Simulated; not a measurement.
# MgRe: a trial structure relaxed

Where does MgRe go from the start given, CuPt (L1_1) type (R-3m, No. 166)?

Program: an electronic-structure code. Level of theory: DFT PBE, scalar-relativistic, plane waves, PAW. These are calculated values, not measurements.

## (1) The system as given

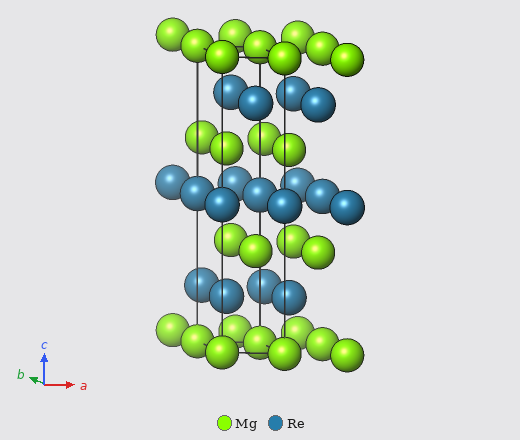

Start, viewed slightly off an axis; magnesium green, rhenium blue. 2×2×1 cells are drawn. Atoms on the faces are drawn again on the opposite ones. The cell drawn here is the conventional one.

As a file:

```
Mg Re
1.0
     1.42635    0.82350    4.54318
    -1.42635    0.82350    4.54318
     0.00000   -1.64701    4.54318
Mg Re
1 1
Direct
  0.00000 0.00000 0.00000
  0.50000 0.50000 0.50000
```

## (2) Quick check of gap, pressure and forces

Contents of input.yaml:

```yaml
crystal:
  lattice:
    - [1.4263484267, 0.8235026481, 4.5431838775]
    - [-1.4263484267, 0.8235026481, 4.5431838775]
    - [0.0, -1.6470052962, 4.5431838775]
  atoms:
    - { symbol: Mg, position: [0.0, 0.0, 0.0] }
    - { symbol: Re, position: [0.5, 0.5, 0.5] }
basis:
  ecutwfc: 420
kpoints:
  mp_grid: { grid: [6, 6, 6] }
hamiltonian:
  xc: pbe
scf:
  occupations: { method: gaussian, width: 0.1 }
  lower_state_search: "off"
output:
  forces: true
  stress: true
  eigenvalues: true
```

Command:

```sh
dft run input.yaml --threads 1 --pin off --max-ram 2560MiB --backend cpu --events-out ev --progress --plain --runs-dir out
```

The program printed, shortened:

```text
Warning: RAYON_NUM_THREADS=1 ignored (pool sized by the plan → 1); use --threads N
[...]
Pseudopotentials: kind: paw
Pseudopotential: Mg, paw, valence charge 10, recommended cutoff 420 eV (normal), Mg.paw
Pseudopotential: Re, paw, valence charge 15, recommended cutoff 420 eV (normal), Re.paw
Functional definition: PBE
[...]
Crystal: 2 atoms, lattice volume = 32.019 Å³
Basis set: ecut = 420 eV, 645 PW (Γ), FFT grids on a1−a3, a2−a3, a3, exchange–correlation on 40×40×72 points (8 copies of the dense FFT grid, shifted against one another)
Bands: 17, of which v1, the nominal top of the filled ones, is band 13 counted from 1 (12 counted from 0)
Symmetry: 12 space group operations
[...]
SCF converged after 6 iterations
Free energy (F): -12791.065547 eV
[...]
E sigma→0 (E₀):  -12791.059582 eV
Entropy (-TS):   -0.011931 eV (-5.965 meV/atom)
Fermi energy:    15.146670 eV
[...]
--- Forces (eV/Å), atoms counted from 1 ---
  atom   1  Mg    -0.00000000     0.00000000    -0.00000000
  atom   2  Re     0.00000000     0.00000000     0.00000000
[...]
--- Stress (GPa, compression-positive) ---
       -5.321705      -0.000000       0.000000
       -0.000000      -5.321705      -0.000000
        0.000000      -0.000000       9.855611
  P = ⅓ Tr σ = -0.2626 GPa (-2.626 kbar)
--- Band table (eV; the first three rows and the last of 32) ---
  k-point 0: bands = ["-64.6114", "-59.8525", "-26.7447", "-26.5981", "-26.5981", "-26.3826", "-26.1005", "-26.1005", "6.4506", "10.6447", "14.2737", "14.2737", "14.5296", "16.5703", "16.5703", "19.7732", "28.8106"]
[...]
```

It took 1.6 s on 1 thread of Intel Xeon Platinum 8259CL at 2.50GHz (Skylake/Cascade Lake), shared host; peak memory 0.35 GiB.

Read-out: pressure -0.3 GPa, largest force 0.00 eV/Å, gap on this mesh none (metal). By this gap the next run takes a mesh of 24×24×24.

## (3) The relaxation

input.yaml, as its differences from that of step 2:

```diff
@@ -11,3 +11,3 @@
 kpoints:
-  mp_grid: { grid: [6, 6, 6] }
+  mp_grid: { grid: [24, 24, 24] }
 hamiltonian:
@@ -16,3 +16,2 @@
   occupations: { method: gaussian, width: 0.1 }
-  lower_state_search: "off"
 output:
@@ -21 +20,10 @@
   eigenvalues: true
+  write_density: true
+  write_potential: true
+  elf: true
+  volumetric_format: npy
+relax:
+  adjacent_minimum: "off"
+  f_tol: 0.01
+  max_steps: 80
+  cell: { stress_tol: 0.05 }
```

Command:

```sh
dft run input.yaml --threads 1 --pin off --max-ram 2560MiB --backend cpu --events-out ev --progress --plain --runs-dir out
```

The program printed:

```text
Warning: RAYON_NUM_THREADS=1 ignored (pool sized by the plan → 1); use --threads N
basis.fft_grid_basis auto: the FFT boxes are laid along the combinations [[1, -1, 0], [0, 1, 0], [0, -1, 1]] of the cell's own vectors, 2.853, 4.833 and 2.853 Å long. The dense box has 20×36×20 points. Along the cell's own vectors, as sized, it would have 36×36×36, 3.24 times as many. Of the 12 symmetry operations that the crystal satisfies within crystal.symmetry.tolerance (time reversal apart; of a slab, those that keep its plane) the dense box along the cell's own vectors carries 12, and the one as laid loses 8 of those. basis.fft_grid_basis: typed keeps the cell's own vectors: state it where this run's energies or levels are differenced outside the engine with another run's, or held beside a run that keeps those vectors. Those combinations have planes normal to reciprocal vector 3, as the cell's own vectors have. Each planar average written beside output.write_density, output.write_potential has a row for each plane of the box: 20. The volumetric files lie along those combinations, not along the cell's own vectors: a cube or XSF file states them, and fields.json those of NumPy files.
Engine: dft, x86_64-unknown-linux-gnu
Pseudopotentials: kind: paw
Pseudopotential: Mg, paw, valence charge 10, recommended cutoff 420 eV (normal), Mg.paw
Pseudopotential: Re, paw, valence charge 15, recommended cutoff 420 eV (normal), Re.paw
Functional definition: PBE
  parameter kappa = 0.804
  parameter beta = 0.06672455060314922
  exchange = pbe_x(kappa = kappa, mu = beta*pi^2/3)
  correlation = pbe_c(beta = beta)
Crystal: 2 atoms, lattice volume = 32.019 Å³
Basis set: ecut = 420 eV, 645 PW (Γ), FFT grids on a1−a2, a2, −a2+a3, exchange–correlation on 40×72×40 points (8 copies of the dense FFT grid, shifted against one another)
Bands: 17, of which v1, the nominal top of the filled ones, is band 13 counted from 1 (12 counted from 0)
Symmetry: 12 space group operations
Space group: R-3m (ITA 166), of the structure as read, at distance tolerance 3.2e-5 Å
k-points: 1313 of 13824
Non-local potential: Mg, projectors of the file, l = 0: 3, l = 1: 2, l = 2: 1
Non-local potential: Re, projectors of the file, l = 0: 3, l = 1: 2, l = 2: 2, l = 3: 1
PAW form: soft (Blöchl's): semilocal exchange-correlation on the pseudo side does not see the compensation charge
PAW one-centre angular grid: Mg, 110 points (default); XC on 64 Gauss nodes
PAW one-centre angular grid: Re, 590 points (default); XC on 64 Gauss nodes
Initial density: superposition of atomic densities (neutral atoms: chi_scale 0, normalization atom), corrected by the library's trained network
Initial wavefunctions: pseudopotential atomic-orbital guess
Functional: x = pbe(κ = 0.804, μ = 0.2195149727645171), c = pbe(β = 0.06672455060314922)
SCF iter   1: F=—  HF=-12791.059879 eV  |F-HF|=—  |Δ(HF+E_count)|=         —  Δρ=4.55e-3  dr2=2.99e-3  ethr=1.77e-3  ⟨swp⟩=5.0  Hψ=102601  notcnv=0
preconditioner: auto → none  [metal: Δε(μ)=0.001 eV  Ē_g=7.191 eV  σ=0.100 eV  W_gap=0.00  n_scr=8 (ndim 8)  ℏωp=19.7 eV  f_vac=0.000  D(μ)=1.35/eV (n_scr^D=14)  sad-step TF]
SCF iter   2: F=—  HF=-12791.060105 eV  |F-HF|=—  |Δ(HF+E_count)|=   2.25e-4  Δρ=2.65e-3  dr2=1.23e-3  ethr=1.20e-5  ⟨swp⟩=1.8  Hψ=36358  notcnv=0
SCF iter   3: F=—  HF=-12791.059990 eV  |F-HF|=—  |Δ(HF+E_count)|=   1.14e-4  Δρ=2.76e-4  dr2=1.41e-5  ethr=4.92e-6  ⟨swp⟩=2.1  Hψ=25250  notcnv=0
SCF iter   4: F=—  HF=-12791.059978 eV  |F-HF|=—  |Δ(HF+E_count)|=   1.17e-5  Δρ=8.05e-5  dr2=1.58e-6  ethr=5.66e-8  ⟨swp⟩=2.0  Hψ=36796  notcnv=0
SCF iter   5: F=—  HF=-12791.059978 eV  |F-HF|=—  |Δ(HF+E_count)|=   2.48e-7  Δρ=1.75e-5  dr2=1.02e-7  ethr=6.30e-9  ⟨swp⟩=2.0  Hψ=26682  notcnv=0
SCF iter   6: F=-12791.059978 eV  HF=-12791.059978 eV  |F-HF|=4.12e-9  |Δ(HF+E_count)|=   3.52e-8  Δρ=4.28e-6  dr2=5.64e-9  ethr=4.00e-10  ⟨swp⟩=8.0  Hψ=127181  notcnv=0
SCF 1 converged in 6 iterations: F = -12791.059978 eV  dr2 = 5.64e-9
relax step   1: F+E_penalty+E_count = -12791.05997814 eV  Δ(F+E_penalty+E_count) = +0.000e0 eV  max|allowed force component| = 1.262e-29 eV/Å  Δτ_max = 0.0000 Å  P = -0.358 GPa  Ω = 32.019 Å³  (6 SCF iters, dr2 threshold 1.00e-7 eV, accepted)
Crystal: 2 atoms, lattice volume = 31.691 Å³
Basis set: ecut = 420 eV, 639 PW (Γ), FFT grids on a1−a2, a2, −a2+a3, exchange–correlation on 40×72×40 points (8 copies of the dense FFT grid, shifted against one another)
Initial density: handed on by an earlier stage of this run
Initial wavefunctions: those handed on with the density
iter 1 solved again at ethr=5.83e-5 eV; its pass at ethr=3.10e-3 eV (dr2=1.46e-2 eV) is discarded
SCF iter   1: F=—  HF=-12791.113562 eV  |F-HF|=—  |Δ(HF+E_count)|=         —  Δρ=6.17e-3  dr2=1.44e-2  ethr=5.83e-5  ⟨swp⟩=1.5  Hψ=140395  notcnv=0
preconditioner: auto → none  [metal: Δε(μ)=0.002 eV  Ē_g=7.251 eV  σ=0.100 eV  W_gap=0.01  n_scr=2 (ndim 8)  ℏωp=19.8 eV  f_vac=0.000  D(μ)=1.02/eV (n_scr^D=2)]
SCF iter   2: F=—  HF=-12791.110304 eV  |F-HF|=—  |Δ(HF+E_count)|=   3.26e-3  Δρ=2.27e-3  dr2=1.17e-3  ethr=5.77e-5  ⟨swp⟩=1.3  Hψ=22848  notcnv=0
SCF iter   3: F=—  HF=-12791.110146 eV  |F-HF|=—  |Δ(HF+E_count)|=   1.58e-4  Δρ=4.66e-4  dr2=2.07e-5  ethr=4.67e-6  ⟨swp⟩=1.7  Hψ=24406  notcnv=0
SCF iter   4: F=—  HF=-12791.110141 eV  |F-HF|=—  |Δ(HF+E_count)|=   5.30e-6  Δρ=6.60e-5  dr2=8.80e-7  ethr=8.26e-8  ⟨swp⟩=2.7  Hψ=37265  notcnv=0
iter 5 did not close the SCF: its close was put off for the readings that it lacked (scf_convergence_deferred on its scf_iter line)
SCF iter   5: F=-12791.110141 eV  HF=-12791.110141 eV  |F-HF|=5.42e-9  |Δ(HF+E_count)|=   4.75e-8  Δρ=1.43e-5  dr2=2.64e-8  ethr=3.52e-9  ⟨swp⟩=2.4  Hψ=36483  notcnv=0
SCF iter   6: F=-12791.110141 eV  HF=-12791.110141 eV  |F-HF|=9.09e-11  |Δ(HF+E_count)|=   1.06e-8  Δρ=2.02e-6  dr2=5.39e-10  ethr=1.06e-10  ⟨swp⟩=5.2  Hψ=119661  notcnv=0
the search or the solves at the SCF's close seem to have found levels that the self-consistency loop had missed (the run counts 1). By its estimate they hold under 1e-12 electrons; where the run keeps them, the occupations were computed again with them
SCF 2 converged in 6 iterations: F = -12791.110141 eV  dr2 = 5.39e-10
relax step   2: F+E_penalty+E_count = -12791.11014065 eV  Δ(F+E_penalty+E_count) = -5.016e-2 eV  max|allowed force component| = 2.630e-31 eV/Å  Δτ_max = 0.0000 Å  P = +3.069 GPa  Ω = 31.691 Å³  energy of the carried Pulay correction = +2.045e-4 eV  (6 SCF iters, dr2 threshold 2.00e-7 eV, accepted)
Crystal: 2 atoms, lattice volume = 32.247 Å³
iter 1 solved again at ethr=5.76e-6 eV; its pass at ethr=3.10e-3 eV (dr2=1.44e-3 eV) is discarded
SCF iter   1: F=—  HF=-12791.121763 eV  |F-HF|=—  |Δ(HF+E_count)|=         —  Δρ=1.92e-3  dr2=1.79e-3  ethr=5.76e-6  ⟨swp⟩=2.1  Hψ=137021  notcnv=0
preconditioner: auto → none  [metal: Δε(μ)=0.004 eV  Ē_g=7.147 eV  σ=0.100 eV  W_gap=0.02  n_scr=2 (ndim 8)  ℏωp=19.6 eV  f_vac=0.000  D(μ)=1.12/eV (n_scr^D=2)]
SCF iter   2: F=—  HF=-12791.121378 eV  |F-HF|=—  |Δ(HF+E_count)|=   3.85e-4  Δρ=6.73e-4  dr2=1.20e-4  ethr=5.76e-6  ⟨swp⟩=1.7  Hψ=24009  notcnv=0
SCF iter   3: F=—  HF=-12791.121348 eV  |F-HF|=—  |Δ(HF+E_count)|=   3.05e-5  Δρ=1.53e-4  dr2=3.12e-6  ethr=4.80e-7  ⟨swp⟩=1.7  Hψ=24375  notcnv=0
iter 4 did not close the SCF: its close was put off for the readings that it lacked (scf_convergence_deferred on its scf_iter line)
SCF iter   4: F=-12791.121349 eV  HF=-12791.121349 eV  |F-HF|=9.84e-8  |Δ(HF+E_count)|=   8.50e-7  Δρ=3.08e-5  dr2=1.28e-7  ethr=1.25e-8  ⟨swp⟩=2.1  Hψ=35487  notcnv=0
iter 5 did not close the SCF: its close was put off for the readings that it lacked (scf_convergence_deferred on its scf_iter line)
SCF iter   5: F=-12791.121349 eV  HF=-12791.121349 eV  |F-HF|=2.57e-9  |Δ(HF+E_count)|=   2.76e-8  Δρ=6.56e-6  dr2=4.76e-9  ethr=5.13e-10  ⟨swp⟩=2.1  Hψ=34972  notcnv=0
SCF iter   6: F=-12791.121349 eV  HF=-12791.121349 eV  |F-HF|=2.18e-10  |Δ(HF+E_count)|=  4.80e-10  Δρ=1.02e-6  dr2=3.11e-10  ethr=1.91e-11  ⟨swp⟩=4.6  Hψ=116235  notcnv=0
SCF 3 converged in 6 iterations: F = -12791.121349 eV  dr2 = 3.11e-10
relax step   3: F+E_penalty+E_count = -12791.12134863 eV  Δ(F+E_penalty+E_count) = -1.121e-2 eV  max|allowed force component| = 1.998e-28 eV/Å  Δτ_max = 0.0000 Å  P = -0.553 GPa  Ω = 32.247 Å³  energy of the carried Pulay correction = -7.018e-5 eV  (6 SCF iters, dr2 threshold 2.00e-7 eV, accepted)
Crystal: 2 atoms, lattice volume = 32.149 Å³
iter 1 solved again at ethr=5.60e-8 eV; its pass at ethr=3.10e-3 eV (dr2=1.40e-5 eV) is discarded
SCF iter   1: F=—  HF=-12791.121604 eV  |F-HF|=—  |Δ(HF+E_count)|=         —  Δρ=1.71e-4  dr2=1.36e-5  ethr=5.60e-8  ⟨swp⟩=2.0  Hψ=119258  notcnv=0
preconditioner: auto → none  [metal: Δε(μ)=0.004 eV  Ē_g=7.163 eV  σ=0.100 eV  W_gap=0.02  n_scr=2 (ndim 8)  ℏωp=19.6 eV  f_vac=0.000  D(μ)=1.09/eV (n_scr^D=2)]
SCF iter   2: F=—  HF=-12791.121588 eV  |F-HF|=—  |Δ(HF+E_count)|=   1.57e-5  Δρ=6.51e-5  dr2=9.59e-7  ethr=5.44e-8  ⟨swp⟩=1.7  Hψ=24310  notcnv=0
iter 3 did not close the SCF: its close was put off for the readings that it lacked (scf_convergence_deferred on its scf_iter line)
SCF iter   3: F=-12791.121588 eV  HF=-12791.121588 eV  |F-HF|=5.49e-9  |Δ(HF+E_count)|=   1.78e-7  Δρ=1.52e-5  dr2=3.47e-8  ethr=3.83e-9  ⟨swp⟩=1.7  Hψ=24593  notcnv=0
iter 4 did not close the SCF: its close was put off for the readings that it lacked (scf_convergence_deferred on its scf_iter line)
SCF iter   4: F=-12791.121588 eV  HF=-12791.121588 eV  |F-HF|=8.08e-10  |Δ(HF+E_count)|=   2.72e-9  Δρ=1.92e-6  dr2=6.79e-10  ethr=1.39e-10  ⟨swp⟩=2.2  Hψ=35774  notcnv=0
iter 5 did not close the SCF: its close was put off for the readings that it lacked (scf_convergence_deferred on its scf_iter line)
SCF iter   5: F=-12791.121588 eV  HF=-12791.121588 eV  |F-HF|=1.46e-11  |Δ(HF+E_count)|=  3.13e-10  Δρ=4.49e-7  dr2=2.39e-11  ethr=2.72e-12  ⟨swp⟩=2.3  Hψ=35316  notcnv=0
SCF iter   6: F=-12791.121588 eV  HF=-12791.121588 eV  |F-HF|=5.46e-12  |Δ(HF+E_count)|=  1.82e-12  Δρ=7.76e-8  dr2=1.67e-12  ethr=1.00e-12  ⟨swp⟩=4.1  Hψ=97315  notcnv=0
SCF 4 converged in 6 iterations: F = -12791.121588 eV  dr2 = 1.67e-12
relax step   4: F+E_penalty+E_count = -12791.12158813 eV  Δ(F+E_penalty+E_count) = -2.395e-4 eV  max|allowed force component| = 3.387e-28 eV/Å  Δτ_max = 0.0000 Å  P = -0.028 GPa  Ω = 32.149 Å³  energy of the carried Pulay correction = -2.392e-5 eV  (6 SCF iters, dr2 threshold 2.00e-7 eV, accepted)
Initial wavefunctions: pseudopotential atomic-orbital guess (no wavefunctions were taken with the density)
iter 1 solved again at ethr=2.16e-8 eV; its pass at ethr=3.10e-3 eV (dr2=5.40e-6 eV) is discarded
SCF iter   1: F=—  HF=-12791.121671 eV  |F-HF|=—  |Δ(HF+E_count)|=         —  Δρ=1.24e-4  dr2=4.98e-7  ethr=2.16e-8  ⟨swp⟩=3.6  Hψ=165175  notcnv=0
preconditioner: auto → none  [metal: Δε(μ)=0.004 eV  Ē_g=7.164 eV  σ=0.100 eV  W_gap=0.02  n_scr=2 (ndim 8)  ℏωp=19.6 eV  f_vac=0.000  D(μ)=1.10/eV (n_scr^D=2)]
SCF iter   2: F=—  HF=-12791.121660 eV  |F-HF|=—  |Δ(HF+E_count)|=   1.02e-5  Δρ=5.97e-5  dr2=1.05e-7  ethr=1.99e-9  ⟨swp⟩=2.0  Hψ=38450  notcnv=0
SCF iter   3: F=—  HF=-12791.121661 eV  |F-HF|=—  |Δ(HF+E_count)|=   8.40e-7  Δρ=3.88e-6  dr2=5.65e-10  ethr=4.19e-10  ⟨swp⟩=2.5  Hψ=33904  notcnv=0
SCF iter   4: F=—  HF=-12791.121661 eV  |F-HF|=—  |Δ(HF+E_count)|=   4.14e-9  Δρ=4.89e-7  dr2=3.07e-11  ethr=2.26e-12  ⟨swp⟩=2.2  Hψ=31688  notcnv=0
iter 5 did not close the SCF: its close was put off for the readings that it lacked (scf_convergence_deferred on its scf_iter line)
SCF iter   5: F=-12791.121661 eV  HF=-12791.121661 eV  |F-HF|=1.09e-11  |Δ(HF+E_count)|=  3.09e-11  Δρ=8.52e-8  dr2=2.82e-12  ethr=1.00e-12  ⟨swp⟩=1.0  Hψ=22321  notcnv=0
SCF iter   6: F=-12791.121661 eV  HF=-12791.121661 eV  |F-HF|=1.82e-12  |Δ(HF+E_count)|=  1.82e-12  Δρ=1.28e-8  dr2=2.30e-14  ethr=1.00e-12  ⟨swp⟩=4.0  Hψ=86767  notcnv=0
SCF 5 converged in 6 iterations: F = -12791.121661 eV  dr2 = 2.30e-14
relax step   5: F+E_penalty+E_count = -12791.12166120 eV  Δ(F+E_penalty+E_count) = -7.308e-5 eV  max|allowed force component| = 2.019e-28 eV/Å  Δτ_max = 0.0000 Å  P = -0.029 GPa  Ω = 32.149 Å³  stress off target by 4.21e-2 GPa  SCF on the basis re-selected at this cell (its energy is not comparable with the rows above)  (6 SCF iters)
basis re-selected at this cell: Δ(F+E_penalty+E_count) = -7.308e-5 eV, ΔP = -0.001 GPa vs the last step (what re-selecting the basis moved, of the pressure what is left beyond the Pulay correction that the steps carried, after the strain that the cell walked since its last selection, with what the two solves' SCF thresholds leave and, on support functions, any second-order correction that the steps lacked; it is no measure of the basis error at this ecutwfc). This SCF's stress stands 4.21e-2 GPa from its target on what of the cell is left free (relax.cell.stress_tol is 5.00e-2 GPa) and its largest allowed force component is 2.02e-28 eV/Å (relax.f_tol is 1.00e-2 eV/Å): within both
SCF converged after 6 iterations
Free energy (F): -12791.121661 eV
Harris-Foulkes:  -12791.121661 eV  (|F-HF|=1.82e-12)
Internal energy: -12791.116186 eV  (E = F + TS)
E sigma→0 (E₀):  -12791.118924 eV
Entropy (-TS):   -0.005475 eV (-2.738 meV/atom)
Fermi energy:    15.167471 eV
--- Per-component energies (eV) ---
  E_band       = -458.565951
  E_kinetic    = 613.650782
  E_local      = -2404.892136  (includes V_loc(G=0)·N_el)
  E_nonlocal   = 145.208582
  E_hartree    = 848.437248
  E_xc         = -431.992763
  E_vxc        = -340.266863  (∫ρ·V_xc dr)
  E_paw        = -8950.386773  (= ΣΔE_a)
  E_vpaw       = -169.140735  (= ΣTr[D̂ρ^β])
  E_aug_tail   = -0.000075  (compensation charges beyond the density's cutoff)
  E_ewald      = -2611.141051
  E_smearing   = -0.005475  (= −TS)
  E_closure    = -0.000000  (closes the sum)
  Σ components = -12791.121661   (vs F -12791.121661, Δ=0.00e0)
--- Forces (eV/Å), atoms counted from 1 ---
  atom   1  Mg     0.00000000     0.00000000     0.00000000
  atom   2  Re     0.00000000     0.00000000    -0.00000000
  max |Σ_I F_I| component: 4.04e-28 eV/Å
--- Stress (GPa, compression-positive) ---
       -0.042070       0.000000       0.000000
        0.000000      -0.042070      -0.000000
        0.000000      -0.000000      -0.002570
  P = ⅓ Tr σ = -0.0289 GPa (-0.289 kbar)
--- Band table (eV; the first three rows and the last of 1313) ---
  k-point 0: bands = ["-64.6951", "-59.9791", "-26.8136", "-26.7151", "-26.7151", "-26.5075", "-26.1265", "-26.1265", "6.3927", "10.3158", "13.9861", "14.1918", "14.1918", "16.7917", "16.7917", "18.7665", "29.0935"]
  k-point 1: bands = ["-64.6941", "-59.9789", "-26.8113", "-26.7168", "-26.7155", "-26.5077", "-26.1400", "-26.1297", "6.4525", "10.3697", "13.9066", "14.1356", "14.2509", "16.7703", "16.8592", "18.7928", "29.1355"]
  k-point 2: bands = ["-64.6911", "-59.9783", "-26.8044", "-26.7221", "-26.7167", "-26.5085", "-26.1795", "-26.1390", "6.6295", "10.5277", "13.6978", "13.9774", "14.4271", "16.7080", "17.0310", "18.8768", "28.5344"]
  k-point 1312: bands = ["-64.6951", "-59.9792", "-26.7145", "-26.7145", "-26.6678", "-26.6568", "-26.1271", "-26.1271", "7.6817", "8.9868", "12.3809", "14.1968", "14.1968", "16.8500", "16.8500", "21.8752", "28.1746"]
--- Relaxed structure (4 steps of the walk, 4 accepted, 1 SCFs on fresh bases) ---
  F+E_penalty+E_count = -12791.12166120 eV   max|allowed force component| = 2.019e-28 eV/Å   (the final SCF, on the basis selected at the relaxed cell)
  cell:  # Å, volume = 32.1489 Å³
    - [1.4009915177298493, 0.808862829893711, 4.728294856062246]
    - [-1.4009915177298493, 0.808862829893711, 4.728294856062246]
    - [2.136713286601355e-34, -1.617725659787422, 4.728294856062246]
  atoms:
    - { symbol: Mg, position: [8.661500810872846e-35, 6.411080660658931e-35, 7.536290735765888e-35] }
    - { symbol: Re, position: [0.5000000000000001, 0.5000000000000001, 0.5000000000000001] }
```

Run time: 3.6 min. Hardware: 1 thread of Intel Xeon Platinum 8259CL at 2.50GHz (Skylake/Cascade Lake), shared host; peak memory 0.88 GiB.

Step by step:

| step | energy from step 1 (eV/cell) | largest force component (eV/Å) | pressure (GPa) | volume (Å³) |
| --- | --- | --- | --- | --- |
| 1 | 0.0000 | 0.0000 | -0.36 | 32.02 |
| 2 | -0.0502 | 0.0000 | 3.07 | 31.69 |
| 3 | -0.0614 | 0.0000 | -0.55 | 32.25 |
| 4 | -0.0616 | 0.0000 | -0.03 | 32.15 |
| 5 | -0.0617 | 0.0000 | -0.03 | 32.15 |

Step 1 is the start. Step 5 repeats the geometry before it on a plane-wave basis chosen anew for that cell, so its energy need not be comparable with the rows above.

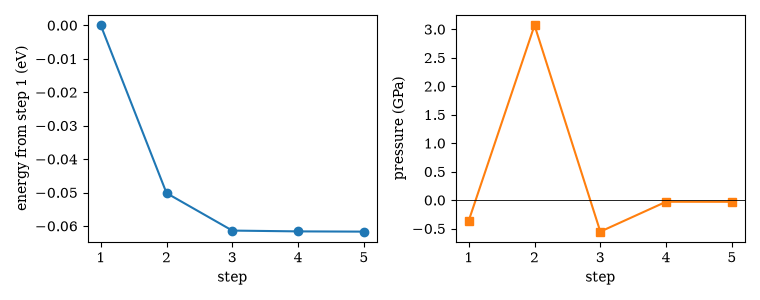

Energy and pressure along the relaxation.

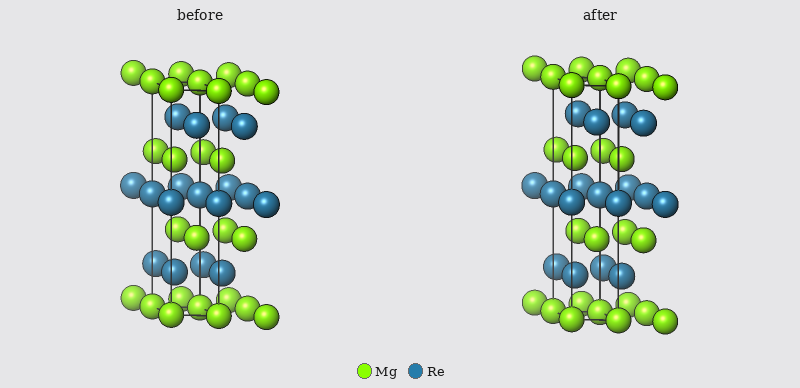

Before and after, at one scale.

Lengths and angles in the start's conventional setting:

|  | before | after | change |
| --- | --- | --- | --- |
| a (Å) | 2.853 | 2.802 | -1.8 % |
| b (Å) | 2.853 | 2.802 | -1.8 % |
| c (Å) | 13.630 | 14.185 | +4.1 % |
| volume (Å³/atom) | 16.01 | 16.07 | +0.4 % |
| shortest distance (Å) | 2.806 | 2.802 | -0.1 % |
| space group (0.01 Å) | R-3m | R-3m | same |

The run keeps the 12 symmetry operations of the start, so it could not have lowered the symmetry.

Axes a, b and c in the maps are those of this run's conventional cell (a, b, c = 2.802, 2.802, 14.185 Å).

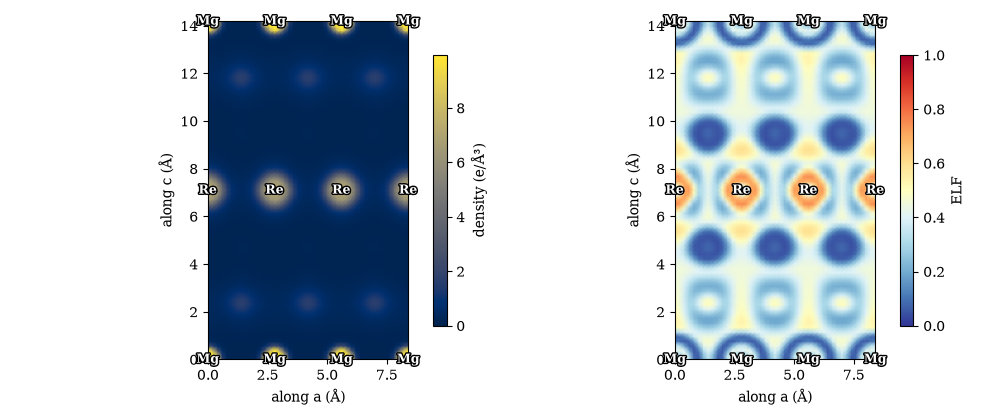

Density (left) and ELF (right) in a lattice plane of the grid's cell (edges 2.80 and 14.18 Å, at 0.000 of the third edge), which holds Mg and Re. Only atoms in the plane are labelled; the density scale stops at 9.95 e/Å³. Both are smooth fields of the valence electrons: close to the nuclei they are not physical.

Outside the cores ELF peaks at 0.60 between the atoms, 1.7 Å from Re; 0.54 beside Mg, off the lines to its neighbours, 1.5 Å from Mg.

[end of part 1 of 2]
